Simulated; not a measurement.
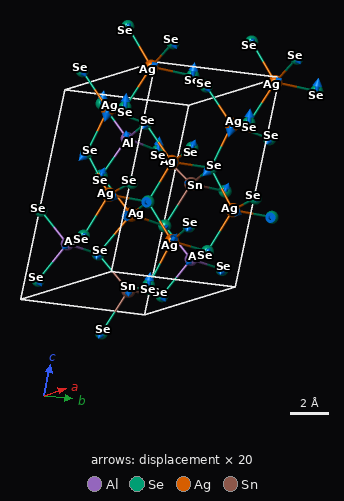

This is a relaxation of a crystal of AlAg$_{3}$SnSe$_{5}$ (a generated structure, set up in P1) (coarse preliminary run). The starting structure is drawn; blue arrows show the displacements (the part carried along by the change of the cell is left out), magnified 20 times.

Style: ball-and-stick. Shown: the cell of the calculation, from a free direction.

Case: elements placed on the zinc blende lattice with unlike neighbours, relaxed further on a centred mesh.

Theory: DFT PBE, scalar-relativistic, plane waves, PAW.

Input file:
```yaml
crystal:
  lattice:
    - [3.0346196831, 3.0780842378, 5.8253039339]
    - [-3.0590038168, -3.0545534216, 5.8257305927]
    - [9.1505039418, -6.1429196808, 2.8827051233]
  atoms:
    - { symbol: Al, position: [0.1093398561, 0.4982591128, 0.7893654048] }
    - { symbol: Al, position: [0.4191956144, 0.9951622623, 0.2084345452] }
    - { symbol: Se, position: [0.5910509695, 0.883763013, 0.6132799479] }
    - { symbol: Se, position: [0.4526751105, 0.3895142435, 0.8082814616] }
    - { symbol: Se, position: [0.9807906858, 0.8489453382, 0.7735498474] }
    - { symbol: Se, position: [0.3374959252, 0.8802813941, 0.0373913768] }
    - { symbol: Se, position: [0.7640517613, 0.8804872483, 0.1913943798] }
    - { symbol: Se, position: [0.7055489033, 0.3694387603, 0.3988576369] }
    - { symbol: Se, position: [0.1844292953, 0.8885561515, 0.3913325789] }
    - { symbol: Se, position: [0.0848687862, 0.3728634055, 0.605434713] }
    - { symbol: Se, position: [0.8991628451, 0.3833995798, 0.975328779] }
    - { symbol: Se, position: [0.2763964136, 0.350408361, 0.2057081296] }
    - { symbol: Ag, position: [0.5505349427, 0.0051855022, 0.8332188208] }
    - { symbol: Ag, position: [0.9635610232, 0.999467264, 0.9811718238] }
    - { symbol: Ag, position: [0.3384110213, 0.5030506115, 0.3968017904] }
    - { symbol: Ag, position: [0.7814552265, 0.0003317246, 0.3952945058] }
    - { symbol: Ag, position: [0.6866404231, 0.5041070462, 0.6007880403] }
    - { symbol: Ag, position: [0.8924738173, 0.4982072547, 0.1954605851] }
    - { symbol: Sn, position: [0.2365128687, 0.9922752154, 0.59211108] }
    - { symbol: Sn, position: [0.4979520929, 0.5012396524, 0.0118146808] }
  symmetry: { detect: false }
basis:
  ecutwfc: 420
kpoints:
  mp_grid: { grid: [3, 3, 2] }
hamiltonian:
  xc: pbe
scf:
  occupations: { method: gaussian, width: 0.1 }
  lower_state_search: "off"
output:
  forces: true
  stress: true
  eigenvalues: true
relax:
  adjacent_minimum: "off"
  f_tol: 0.04
  max_steps: 25
  cell: { stress_tol: 0.3 }
```

Command:
```bash
dft run input.yaml --threads 4 --pin off --max-ram 9216MiB --backend cpu --events-out ev --progress --plain --runs-dir out
```

> What did the optimiser do to the structure, and how much energy did it gain?

The atom that moves furthest relative to the cell is Ag15 (0.046 Å roughly along −a). By element the largest moves are Ag 0.046 Å, Se 0.043 Å, Sn 0.023 Å, Al 0.023 Å. The drawn cell changes as follows: a 7.254 → 7.296 Å (+0.6 %), b 7.254 → 7.284 Å (+0.4 %), c 11.392 → 11.394 Å (0.0 %), α 84.7° → 84.2°, β 71.9° → 71.7°, γ 73.2° → 72.3°; the volume changes by +0.4 %. Near-neighbour distances that change, for instance: Se3–Ag17 2.644 → 2.625 Å, Se4–Sn20 2.667 → 2.683 Å, Se7–Ag18 2.658 → 2.643 Å, Se3–Sn19 2.543 → 2.558 Å. Among the angles between lasting bonds that change: Se8–Ag17–Se10 102.4° → 105.0°, Ag15–Se8–Ag17 101.0° → 103.2°, Se4–Ag17–Se8 117.6° → 115.6°. The space group stays P1 (No. 1). Over 2 accepted moves (3 points after the start) the energy falls by 0.7 meV per atom. The largest force component goes from 0.081 to 0.026 eV/Å. Pressure: 0.08 GPa at the start and −0.03 GPa at the end. At 1 point the geometry stayed and the basis and grid were re-selected for the new cell (energy shift of less than 0.05 meV per atom at most each time). Cost: 40 s on 4 threads of AMD EPYC 9R45 96-Core Processor (Zen 5) (shared host), peak memory 2.6 GiB.
